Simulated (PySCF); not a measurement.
**C₅H₁₁NO₂Si: density, localisation and related maps**

```yaml
atoms:
  - { symbol: C, position_ang: [-2.9285, 0.7330, -0.4966] }
  - { symbol: C, position_ang: [-1.6187, 0.8042, -0.3562] }
  - { symbol: C, position_ang: [-0.6636, -0.2773, -0.7791] }
  - { symbol: C, position_ang: [-0.4508, -1.2922, 0.3552] }
  - { symbol: C, position_ang: [0.1990, -0.6488, 1.5748] }
  - { symbol: O, position_ang: [1.4492, -0.0891, 1.2864] }
  - { symbol: Si, position_ang: [1.7133, 0.6710, -0.1322] }
  - { symbol: N, position_ang: [3.1896, 0.0603, -0.7648] }
  - { symbol: O, position_ang: [0.5580, 0.2643, -1.2064] }
  - { symbol: H, position_ang: [-3.4047, -0.1221, -0.9481] }
  - { symbol: H, position_ang: [-3.5798, 1.5228, -0.1642] }
  - { symbol: H, position_ang: [-1.1491, 1.6716, 0.0851] }
  - { symbol: H, position_ang: [-1.0799, -0.8103, -1.6458] }
  - { symbol: H, position_ang: [0.2134, -2.0749, -0.0161] }
  - { symbol: H, position_ang: [-1.4096, -1.7283, 0.6361] }
  - { symbol: H, position_ang: [-0.4619, 0.1275, 1.9816] }
  - { symbol: H, position_ang: [0.3614, -1.4034, 2.3528] }
  - { symbol: H, position_ang: [1.6389, 2.1147, 0.1175] }
  - { symbol: H, position_ang: [3.4183, 0.3328, -1.7057] }
  - { symbol: H, position_ang: [4.0003, 0.1549, -0.1773] }
```

Geometry: GFN2-xTB.

All numbers below come from PBE0/pcSseg-1, SCF density, gas phase, non-relativistic (PySCF).

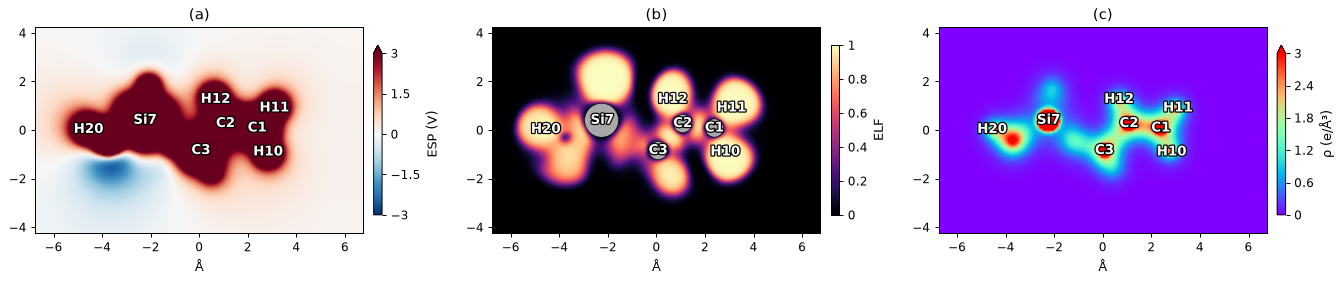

Figure 1. (a) electrostatic potential; (b) ELF; (c) total electron density on the plane of atoms H10, C1 and H11. Grey discs cover the atomic cores in the ELF map.

**Describe what can be read from this map.**

The section cuts through C, Si and H sites. C–C (1.32 Å): ρ is about 2.3 e/Å³ halfway; the ELF peaks at about 0.90 between the atoms; a multiple bond. C–C (1.50 Å): ρ at the midpoint is about 1.8 e/Å³; the ELF peaks at about 0.95 between the atoms; a covalent bond. C–H (1.08 Å): the density is about 2 e/Å³ at the midpoint; the ELF climbs to about 1 towards the hydrogen, as it does in any bond to H; a covalent bond by its length. The ELF also peaks beside N8, away from the bonds: lone-pair regions. In this plane, outside the dense part of the molecule, the potential is most negative (−2.5 V) near N8, which lies off the plane.

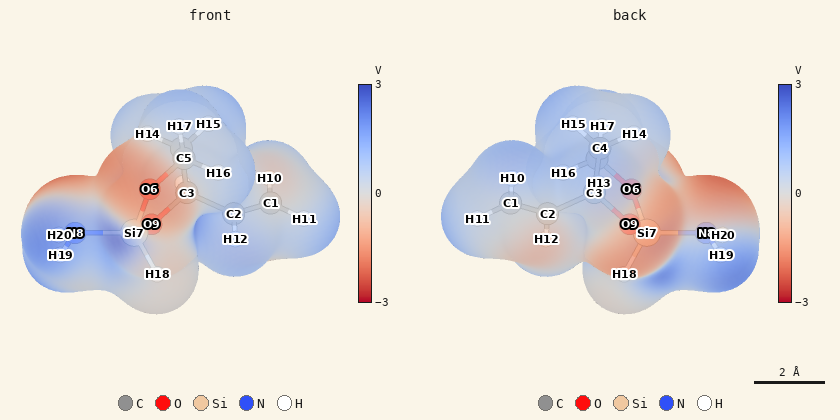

Figure 2. The molecular electrostatic potential painted on the density surface at 0.004 e/bohr³, seen from the front and from behind; the colour scale runs from red (negative) to blue (positive).

**Describe the electrostatic potential map.**

The most negative region (about −1.9 V) lies over N8, the most positive (about +2.0 V) over Si7, H19 and H20. N8 is a likely acceptor of a hydrogen bond.

Time and hardware: the PBE0/pcSseg-1 NMR shielding run behind this (20 atoms in its input) needed 76 s on one thread of Intel Xeon Platinum 8259CL, with a peak memory of 1 GiB. The host was shared, so the time is rough.
